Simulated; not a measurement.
# Molecular dynamics, with input and output: C$_{3}$H$_{6}$S$_{2}$ (part 1 of 3)

System: C$_{3}$H$_{6}$S$_{2}$.
Method: UHF/def2-SVP.

It belongs to a series of runs on one base structure; here: dynamics from the highest image of the converged band. Figures and captions count atoms from 1; the log counts them from 0 in places.

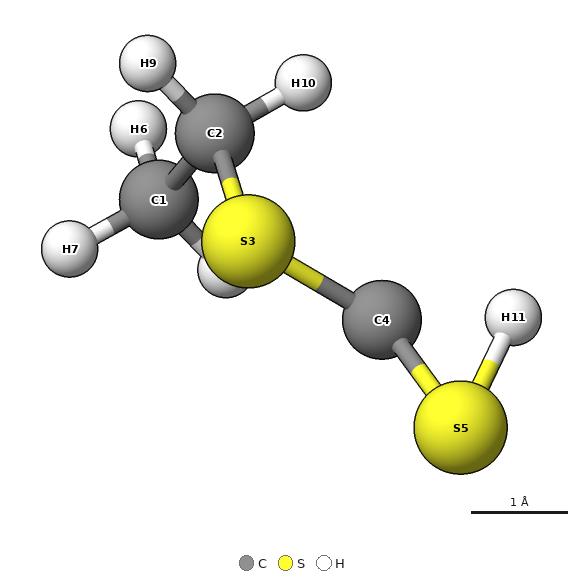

Figure 1. The input geometry (ball-and-stick view, seen at a tilt; atoms are numbered from 1 in the order of the input). Bond lengths as drawn: C–C 1.52 Å, C–H 1.09 Å, C–S 1.71 to 1.82 Å and H–S 1.49 Å.

**Input**
```yaml
crystal:
  periodic: [false, false, false]
  atoms:
    - { symbol: C, position_ang: [0.993768, -1.088847, 0.641795] }
    - { symbol: C, position_ang: [0.544209, 0.354013, 0.805544] }
    - { symbol: S, position_ang: [0.212904, 1.211685, -0.770098] }
    - { symbol: C, position_ang: [-1.267913, 0.510589, -1.247073] }
    - { symbol: S, position_ang: [-2.092921, 1.073276, -2.654322] }
    - { symbol: H, position_ang: [1.203736, -1.52737, 1.619792] }
    - { symbol: H, position_ang: [1.899465, -1.152464, 0.037467] }
    - { symbol: H, position_ang: [0.219129, -1.685802, 0.160796] }
    - { symbol: H, position_ang: [1.319594, 0.955072, 1.281941] }
    - { symbol: H, position_ang: [-0.353608, 0.42803, 1.416223] }
    - { symbol: H, position_ang: [-2.612962, 0.864917, -1.271463] }
magnetization:
  spin_polarized: true
basis:
  gaussian: { orbitals: def2-SVP }
hamiltonian:
  xc: hf
md:
  timestep: 0.5
  n_steps: 200
  ensemble: nve
  temperature: 300.0
  initial_velocities: maxwell_boltzmann
  seed: 5708
```

Hardware: 2 threads of AMD EPYC (Zen 4), 16 GiB of memory available, shared host.

Command:
```bash
dft run input.yaml --threads 2 --pin off --max-ram 3072MiB --backend cpu --events-out ev --progress --plain --runs-dir out
```

**Output**
```
Engine: dft, x86_64-unknown-linux-gnu
Functional definition: HF
  exchange = exact_x
  correlation = 0
1176 factors; integrals over basis functions are off by at most 2.2e-4 eV
mean field evaluation 1: about -24805.3971 eV, gradient 1.7e1 eV
mean field evaluation 2: about -24805.3990 eV, gradient 1.7e1 eV
mean field evaluation 4: about -24807.5378 eV, gradient 2.6e0 eV
mean field evaluation 8: about -24807.6161 eV, gradient 7.4e-2 eV
mean field evaluation 16: about -24807.7329 eV, gradient 2.8e-1 eV
mean field evaluation 32: about -24806.7108 eV, gradient 3.4e0 eV
mean field evaluation 64: about -24807.7303 eV, gradient 5.6e-1 eV
mean field -24807.73804725 eV, -911.6675579477 hartree, gradient 1.4e-5 eV, S^2 0.505945; 2 other end points of the search recorded, 0 dependent functions left out
the calculation of the forces begins
reference -24807.73804725 eV, -911.6675579477 hartree; 28, 28 occupied and 80, 80 virtual orbitals, 1176 factors
md step     0: t =     0.00 fs  T =   300.0 K  F+E_penalty+E_count = -24807.73804725 eV  E_kin = 0.349002 eV  conserved = -24807.38904525 eV  (164 SCF iters)
these checks for a lower state are left out or cut short: starts, cluster_reference, orbital_swaps, neighbouring_geometries, increment
1176 factors; integrals over basis functions are off by at most 2.3e-4 eV
mean field -24807.73117710 eV, -911.6673054744 hartree, gradient 4.4e-5 eV, S^2 0.511439; 0 other end points of the search recorded, 0 dependent functions left out
the calculation of the forces begins
reference -24807.73117710 eV, -911.6673054744 hartree; 28, 28 occupied and 80, 80 virtual orbitals, 1176 factors
md step     1: t =     0.50 fs  T =   294.2 K  F+E_penalty+E_count = -24807.73117710 eV  E_kin = 0.342277 eV  conserved = -24807.38889985 eV  (39 SCF iters)
[... from here on the SCF iterations and repeated set-up lines of each step are left out, up to the last step ...]
md step     2: t =     1.00 fs  T =   278.6 K  F+E_penalty+E_count = -24807.71264160 eV  E_kin = 0.324078 eV  conserved = -24807.38856359 eV  (40 SCF iters)
md step     3: t =     1.50 fs  T =   257.5 K  F+E_penalty+E_count = -24807.68765674 eV  E_kin = 0.299520 eV  conserved = -24807.38813627 eV  (40 SCF iters)
md step     4: t =     2.00 fs  T =   236.6 K  F+E_penalty+E_count = -24807.66293320 eV  E_kin = 0.275215 eV  conserved = -24807.38771814 eV  (41 SCF iters)
md step     5: t =     2.50 fs  T =   221.5 K  F+E_penalty+E_count = -24807.64509152 eV  E_kin = 0.257709 eV  conserved = -24807.38738277 eV  (39 SCF iters)
md step     6: t =     3.00 fs  T =   216.9 K  F+E_penalty+E_count = -24807.63948542 eV  E_kin = 0.252324 eV  conserved = -24807.38716169 eV  (38 SCF iters)
md step     7: t =     3.50 fs  T =   225.8 K  F+E_penalty+E_count = -24807.64969272 eV  E_kin = 0.262652 eV  conserved = -24807.38704053 eV  (40 SCF iters)
md step     8: t =     4.00 fs  T =   250.0 K  F+E_penalty+E_count = -24807.67775225 eV  E_kin = 0.290787 eV  conserved = -24807.38696493 eV  (40 SCF iters)
md step     9: t =     4.50 fs  T =   290.7 K  F+E_penalty+E_count = -24807.72506357 eV  E_kin = 0.338206 eV  conserved = -24807.38685710 eV  (39 SCF iters)
md step    10: t =     5.00 fs  T =   349.9 K  F+E_penalty+E_count = -24807.79369631 eV  E_kin = 0.407052 eV  conserved = -24807.38664415 eV  (44 SCF iters)
md step    11: t =     5.50 fs  T =   430.9 K  F+E_penalty+E_count = -24807.88764230 eV  E_kin = 0.501337 eV  conserved = -24807.38630508 eV  (45 SCF iters)
md step    12: t =     6.00 fs  T =   539.3 K  F+E_penalty+E_count = -24808.01329281 eV  E_kin = 0.627371 eV  conserved = -24807.38592193 eV  (46 SCF iters)
md step    13: t =     6.50 fs  T =   681.4 K  F+E_penalty+E_count = -24808.17837843 eV  E_kin = 0.792699 eV  conserved = -24807.38567895 eV  (45 SCF iters)
md step    14: t =     7.00 fs  T =   862.6 K  F+E_penalty+E_count = -24808.38927767 eV  E_kin = 1.003521 eV  conserved = -24807.38575712 eV  (46 SCF iters)
md step    15: t =     7.50 fs  T =  1084.7 K  F+E_penalty+E_count = -24808.64802086 eV  E_kin = 1.261830 eV  conserved = -24807.38619036 eV  (47 SCF iters)
md step    16: t =     8.00 fs  T =  1344.4 K  F+E_penalty+E_count = -24808.95089265 eV  E_kin = 1.563959 eV  conserved = -24807.38693382 eV  (49 SCF iters)
md step    17: t =     8.50 fs  T =  1633.1 K  F+E_penalty+E_count = -24809.28809992 eV  E_kin = 1.899857 eV  conserved = -24807.38824299 eV  (73 SCF iters)
md step    18: t =     9.00 fs  T =  1934.5 K  F+E_penalty+E_count = -24809.64097138 eV  E_kin = 2.250516 eV  conserved = -24807.39045526 eV  (74 SCF iters)
md step    19: t =     9.50 fs  T =  2223.2 K  F+E_penalty+E_count = -24809.97942075 eV  E_kin = 2.586328 eV  conserved = -24807.39309291 eV  (49 SCF iters)
md step    20: t =    10.00 fs  T =  2468.6 K  F+E_penalty+E_count = -24810.26735963 eV  E_kin = 2.871766 eV  conserved = -24807.39559406 eV  (49 SCF iters)
md step    21: t =    10.50 fs  T =  2641.9 K  F+E_penalty+E_count = -24810.47091498 eV  E_kin = 3.073396 eV  conserved = -24807.39751864 eV  (46 SCF iters)
md step    22: t =    11.00 fs  T =  2722.8 K  F+E_penalty+E_count = -24810.56584092 eV  E_kin = 3.167511 eV  conserved = -24807.39832976 eV  (72 SCF iters)
md step    23: t =    11.50 fs  T =  2704.9 K  F+E_penalty+E_count = -24810.54453198 eV  E_kin = 3.146745 eV  conserved = -24807.39778747 eV  (45 SCF iters)
md step    24: t =    12.00 fs  T =  2597.8 K  F+E_penalty+E_count = -24810.41831599 eV  E_kin = 3.022129 eV  conserved = -24807.39618684 eV  (46 SCF iters)
md step    25: t =    12.50 fs  T =  2422.9 K  F+E_penalty+E_count = -24810.21275299 eV  E_kin = 2.818634 eV  conserved = -24807.39411866 eV  (44 SCF iters)
md step    26: t =    13.00 fs  T =  2206.7 K  F+E_penalty+E_count = -24809.95924473 eV  E_kin = 2.567127 eV  conserved = -24807.39211737 eV  (47 SCF iters)
md step    27: t =    13.50 fs  T =  1974.6 K  F+E_penalty+E_count = -24809.68760135 eV  E_kin = 2.297115 eV  conserved = -24807.39048601 eV  (49 SCF iters)
md step    28: t =    14.00 fs  T =  1747.2 K  F+E_penalty+E_count = -24809.42187888 eV  E_kin = 2.032573 eV  conserved = -24807.38930570 eV  (51 SCF iters)
md step    29: t =    14.50 fs  T =  1539.4 K  F+E_penalty+E_count = -24809.17936291 eV  E_kin = 1.790849 eV  conserved = -24807.38851409 eV  (51 SCF iters)
md step    30: t =    15.00 fs  T =  1361.3 K  F+E_penalty+E_count = -24808.97159429 eV  E_kin = 1.583611 eV  conserved = -24807.38798346 eV  (53 SCF iters)
md step    31: t =    15.50 fs  T =  1219.6 K  F+E_penalty+E_count = -24808.80635876 eV  E_kin = 1.418790 eV  conserved = -24807.38756903 eV  (53 SCF iters)
md step    32: t =    16.00 fs  T =  1119.8 K  F+E_penalty+E_count = -24808.68989829 eV  E_kin = 1.302750 eV  conserved = -24807.38714833 eV  (51 SCF iters)
md step    33: t =    16.50 fs  T =  1067.7 K  F+E_penalty+E_count = -24808.62874925 eV  E_kin = 1.242087 eV  conserved = -24807.38666253 eV  (49 SCF iters)
md step    34: t =    17.00 fs  T =  1069.7 K  F+E_penalty+E_count = -24808.63054561 eV  E_kin = 1.244377 eV  conserved = -24807.38616902 eV  (55 SCF iters)
md step    35: t =    17.50 fs  T =  1132.2 K  F+E_penalty+E_count = -24808.70302926 eV  E_kin = 1.317154 eV  conserved = -24807.38587483 eV  (53 SCF iters)
md step    36: t =    18.00 fs  T =  1259.1 K  F+E_penalty+E_count = -24808.85082788 eV  E_kin = 1.464707 eV  conserved = -24807.38612049 eV  (52 SCF iters)
md step    37: t =    18.50 fs  T =  1446.7 K  F+E_penalty+E_count = -24809.07030233 eV  E_kin = 1.682995 eV  conserved = -24807.38730761 eV  (50 SCF iters)
md step    38: t =    19.00 fs  T =  1679.6 K  F+E_penalty+E_count = -24809.34364577 eV  E_kin = 1.953891 eV  conserved = -24807.38975496 eV  (48 SCF iters)
md step    39: t =    19.50 fs  T =  1926.4 K  F+E_penalty+E_count = -24809.63450069 eV  E_kin = 2.241086 eV  conserved = -24807.39341493 eV  (47 SCF iters)
md step    40: t =    20.00 fs  T =  2142.2 K  F+E_penalty+E_count = -24809.88939213 eV  E_kin = 2.492067 eV  conserved = -24807.39732549 eV  (47 SCF iters)
md step    41: t =    20.50 fs  T =  2280.9 K  F+E_penalty+E_count = -24810.05252161 eV  E_kin = 2.653453 eV  conserved = -24807.39906872 eV  (70 SCF iters)
md step    42: t =    21.00 fs  T =  2324.0 K  F+E_penalty+E_count = -24810.09950550 eV  E_kin = 2.703588 eV  conserved = -24807.39591783 eV  (73 SCF iters)
md step    43: t =    21.50 fs  T =  2305.1 K  F+E_penalty+E_count = -24810.07101917 eV  E_kin = 2.681665 eV  conserved = -24807.38935388 eV  (69 SCF iters)
md step    44: t =    22.00 fs  T =  2288.6 K  F+E_penalty+E_count = -24810.04923983 eV  E_kin = 2.662397 eV  conserved = -24807.38684327 eV  (67 SCF iters)
md step    45: t =    22.50 fs  T =  2297.7 K  F+E_penalty+E_count = -24810.06493026 eV  E_kin = 2.673001 eV  conserved = -24807.39192927 eV  (78 SCF iters)
md step    46: t =    23.00 fs  T =  2284.3 K  F+E_penalty+E_count = -24810.05540779 eV  E_kin = 2.657362 eV  conserved = -24807.39804537 eV  (67 SCF iters)
md step    47: t =    23.50 fs  T =  2186.3 K  F+E_penalty+E_count = -24809.94248256 eV  E_kin = 2.543412 eV  conserved = -24807.39907033 eV  (62 SCF iters)
md step    48: t =    24.00 fs  T =  1989.7 K  F+E_penalty+E_count = -24809.71047823 eV  E_kin = 2.314661 eV  conserved = -24807.39581719 eV  (47 SCF iters)
md step    49: t =    24.50 fs  T =  1726.4 K  F+E_penalty+E_count = -24809.40022983 eV  E_kin = 2.008429 eV  conserved = -24807.39180070 eV  (50 SCF iters)
md step    50: t =    25.00 fs  T =  1440.5 K  F+E_penalty+E_count = -24809.06481691 eV  E_kin = 1.675750 eV  conserved = -24807.38906696 eV  (71 SCF iters)
md step    51: t =    25.50 fs  T =  1164.0 K  F+E_penalty+E_count = -24808.74184531 eV  E_kin = 1.354177 eV  conserved = -24807.38766806 eV  (49 SCF iters)
md step    52: t =    26.00 fs  T =   914.5 K  F+E_penalty+E_count = -24808.45092592 eV  E_kin = 1.063880 eV  conserved = -24807.38704638 eV  (51 SCF iters)
md step    53: t =    26.50 fs  T =   699.7 K  F+E_penalty+E_count = -24808.20072021 eV  E_kin = 0.813990 eV  conserved = -24807.38673053 eV  (51 SCF iters)
md step    54: t =    27.00 fs  T =   523.6 K  F+E_penalty+E_count = -24807.99554707 eV  E_kin = 0.609105 eV  conserved = -24807.38644190 eV  (51 SCF iters)
md step    55: t =    27.50 fs  T =   389.7 K  F+E_penalty+E_count = -24807.83944294 eV  E_kin = 0.453357 eV  conserved = -24807.38608624 eV  (51 SCF iters)
md step    56: t =    28.00 fs  T =   302.3 K  F+E_penalty+E_count = -24807.73740569 eV  E_kin = 0.351642 eV  conserved = -24807.38576411 eV  (51 SCF iters)
md step    57: t =    28.50 fs  T =   265.0 K  F+E_penalty+E_count = -24807.69389849 eV  E_kin = 0.308231 eV  conserved = -24807.38566756 eV  (48 SCF iters)
md step    58: t =    29.00 fs  T =   278.7 K  F+E_penalty+E_count = -24807.71012900 eV  E_kin = 0.324228 eV  conserved = -24807.38590087 eV  (49 SCF iters)
md step    59: t =    29.50 fs  T =   340.3 K  F+E_penalty+E_count = -24807.78238567 eV  E_kin = 0.395928 eV  conserved = -24807.38645787 eV  (44 SCF iters)
md step    60: t =    30.00 fs  T =   442.6 K  F+E_penalty+E_count = -24807.90214084 eV  E_kin = 0.514879 eV  conserved = -24807.38726148 eV  (47 SCF iters)
md step    61: t =    30.50 fs  T =   575.0 K  F+E_penalty+E_count = -24808.05721969 eV  E_kin = 0.668938 eV  conserved = -24807.38828219 eV  (225 SCF iters)
md step    62: t =    31.00 fs  T =   724.5 K  F+E_penalty+E_count = -24808.23249178 eV  E_kin = 0.842835 eV  conserved = -24807.38965718 eV  (46 SCF iters)
md step    63: t =    31.50 fs  T =   873.9 K  F+E_penalty+E_count = -24808.40839525 eV  E_kin = 1.016630 eV  conserved = -24807.39176491 eV  (46 SCF iters)
md step    64: t =    32.00 fs  T =   998.5 K  F+E_penalty+E_count = -24808.55661457 eV  E_kin = 1.161602 eV  conserved = -24807.39501235 eV  (46 SCF iters)
md step    65: t =    32.50 fs  T =  1064.2 K  F+E_penalty+E_count = -24808.63690131 eV  E_kin = 1.238064 eV  conserved = -24807.39883684 eV  (66 SCF iters)
md step    66: t =    33.00 fs  T =  1040.4 K  F+E_penalty+E_count = -24808.61012830 eV  E_kin = 1.210394 eV  conserved = -24807.39973384 eV  (66 SCF iters)
md step    67: t =    33.50 fs  T =   945.7 K  F+E_penalty+E_count = -24808.49177367 eV  E_kin = 1.100227 eV  conserved = -24807.39154692 eV  (62 SCF iters)
md step    68: t =    34.00 fs  T =   903.4 K  F+E_penalty+E_count = -24808.42701487 eV  E_kin = 1.051008 eV  conserved = -24807.37600721 eV  (62 SCF iters)
md step    69: t =    34.50 fs  T =  1089.0 K  F+E_penalty+E_count = -24808.63948900 eV  E_kin = 1.266893 eV  conserved = -24807.37259583 eV  (65 SCF iters)
md step    70: t =    35.00 fs  T =  1529.4 K  F+E_penalty+E_count = -24809.16980422 eV  E_kin = 1.779266 eV  conserved = -24807.39053824 eV  (68 SCF iters)
md step    71: t =    35.50 fs  T =  2029.8 K  F+E_penalty+E_count = -24809.77016094 eV  E_kin = 2.361398 eV  conserved = -24807.40876324 eV  (72 SCF iters)
md step    72: t =    36.00 fs  T =  2372.3 K  F+E_penalty+E_count = -24810.17247408 eV  E_kin = 2.759829 eV  conserved = -24807.41264465 eV  (69 SCF iters)
md step    73: t =    36.50 fs  T =  2483.2 K  F+E_penalty+E_count = -24810.29591273 eV  E_kin = 2.888755 eV  conserved = -24807.40715761 eV  (69 SCF iters)
md step    74: t =    37.00 fs  T =  2406.2 K  F+E_penalty+E_count = -24810.19929811 eV  E_kin = 2.799252 eV  conserved = -24807.40004608 eV  (66 SCF iters)
md step    75: t =    37.50 fs  T =  2218.5 K  F+E_penalty+E_count = -24809.97534857 eV  E_kin = 2.580840 eV  conserved = -24807.39450835 eV  (70 SCF iters)
md step    76: t =    38.00 fs  T =  1985.0 K  F+E_penalty+E_count = -24809.70006382 eV  E_kin = 2.309212 eV  conserved = -24807.39085221 eV  (45 SCF iters)
md step    77: t =    38.50 fs  T =  1750.0 K  F+E_penalty+E_count = -24809.42446158 eV  E_kin = 2.035846 eV  conserved = -24807.38861552 eV  (47 SCF iters)
md step    78: t =    39.00 fs  T =  1540.5 K  F+E_penalty+E_count = -24809.17953210 eV  E_kin = 1.792153 eV  conserved = -24807.38737960 eV  (46 SCF iters)
md step    79: t =    39.50 fs  T =  1370.8 K  F+E_penalty+E_count = -24808.98160398 eV  E_kin = 1.594719 eV  conserved = -24807.38688526 eV  (50 SCF iters)
md step    80: t =    40.00 fs  T =  1245.3 K  F+E_penalty+E_count = -24808.83573630 eV  E_kin = 1.448749 eV  conserved = -24807.38698685 eV  (48 SCF iters)
md step    81: t =    40.50 fs  T =  1160.9 K  F+E_penalty+E_count = -24808.73804967 eV  E_kin = 1.350561 eV  conserved = -24807.38748903 eV  (49 SCF iters)
md step    82: t =    41.00 fs  T =  1110.0 K  F+E_penalty+E_count = -24808.67930376 eV  E_kin = 1.291279 eV  conserved = -24807.38802436 eV  (51 SCF iters)
md step    83: t =    41.50 fs  T =  1084.9 K  F+E_penalty+E_count = -24808.65039188 eV  E_kin = 1.262097 eV  conserved = -24807.38829509 eV  (50 SCF iters)
md step    84: t =    42.00 fs  T =  1081.9 K  F+E_penalty+E_count = -24808.64678418 eV  E_kin = 1.258599 eV  conserved = -24807.38818526 eV  (55 SCF iters)
md step    85: t =    42.50 fs  T =  1102.6 K  F+E_penalty+E_count = -24808.67037632 eV  E_kin = 1.282651 eV  conserved = -24807.38772574 eV  (53 SCF iters)
md step    86: t =    43.00 fs  T =  1153.4 K  F+E_penalty+E_count = -24808.72899506 eV  E_kin = 1.341852 eV  conserved = -24807.38714294 eV  (54 SCF iters)
md step    87: t =    43.50 fs  T =  1243.0 K  F+E_penalty+E_count = -24808.83295175 eV  E_kin = 1.446082 eV  conserved = -24807.38686942 eV  (59 SCF iters)
md step    88: t =    44.00 fs  T =  1377.3 K  F+E_penalty+E_count = -24808.98922275 eV  E_kin = 1.602245 eV  conserved = -24807.38697769 eV  (59 SCF iters)
md step    89: t =    44.50 fs  T =  1556.9 K  F+E_penalty+E_count = -24809.19882031 eV  E_kin = 1.811261 eV  conserved = -24807.38755922 eV  (54 SCF iters)
md step    90: t =    45.00 fs  T =  1775.8 K  F+E_penalty+E_count = -24809.45497252 eV  E_kin = 2.065883 eV  conserved = -24807.38908934 eV  (47 SCF iters)
md step    91: t =    45.50 fs  T =  2015.3 K  F+E_penalty+E_count = -24809.73688477 eV  E_kin = 2.344530 eV  conserved = -24807.39235439 eV  (49 SCF iters)
md step    92: t =    46.00 fs  T =  2235.6 K  F+E_penalty+E_count = -24809.99914484 eV  E_kin = 2.600776 eV  conserved = -24807.39836834 eV  (48 SCF iters)
md step    93: t =    46.50 fs  T =  2365.7 K  F+E_penalty+E_count = -24810.15955878 eV  E_kin = 2.752169 eV  conserved = -24807.40738944 eV  (48 SCF iters)
md step    94: t =    47.00 fs  T =  2309.6 K  F+E_penalty+E_count = -24810.10230375 eV  E_kin = 2.686808 eV  conserved = -24807.41549536 eV  (47 SCF iters)
md step    95: t =    47.50 fs  T =  2007.1 K  F+E_penalty+E_count = -24809.74527794 eV  E_kin = 2.334993 eV  conserved = -24807.41028510 eV  (44 SCF iters)
md step    96: t =    48.00 fs  T =  1571.9 K  F+E_penalty+E_count = -24809.21120996 eV  E_kin = 1.828664 eV  conserved = -24807.38254646 eV  (48 SCF iters)
md step    97: t =    48.50 fs  T =  1327.5 K  F+E_penalty+E_count = -24808.90566173 eV  E_kin = 1.544319 eV  conserved = -24807.36134301 eV  (46 SCF iters)
md step    98: t =    49.00 fs  T =  1484.8 K  F+E_penalty+E_count = -24809.10829539 eV  E_kin = 1.727312 eV  conserved = -24807.38098356 eV  (46 SCF iters)
md step    99: t =    49.50 fs  T =  1850.5 K  F+E_penalty+E_count = -24809.56194754 eV  E_kin = 2.152811 eV  conserved = -24807.40913672 eV  (45 SCF iters)
md step   100: t =    50.00 fs  T =  2099.4 K  F+E_penalty+E_count = -24809.85721730 eV  E_kin = 2.442300 eV  conserved = -24807.41491747 eV  (45 SCF iters)
md step   101: t =    50.50 fs  T =  2109.5 K  F+E_penalty+E_count = -24809.86096613 eV  E_kin = 2.454038 eV  conserved = -24807.40692789 eV  (45 SCF iters)
md step   102: t =    51.00 fs  T =  1935.7 K  F+E_penalty+E_count = -24809.64986445 eV  E_kin = 2.251887 eV  conserved = -24807.39797786 eV  (45 SCF iters)
md step   103: t =    51.50 fs  T =  1671.0 K  F+E_penalty+E_count = -24809.33595693 eV  E_kin = 1.943919 eV  conserved = -24807.39203746 eV  (50 SCF iters)
md step   104: t =    52.00 fs  T =  1384.0 K  F+E_penalty+E_count = -24808.99854014 eV  E_kin = 1.610006 eV  conserved = -24807.38853403 eV  (50 SCF iters)
md step   105: t =    52.50 fs  T =  1116.0 K  F+E_penalty+E_count = -24808.68447599 eV  E_kin = 1.298326 eV  conserved = -24807.38614971 eV  (81 SCF iters)
```

The run behind this (11 atoms in its input) took 6.7 min (wall time) on 2 threads of AMD EPYC 9R14 (Zen 4). The machine was shared, and the program was a development build.
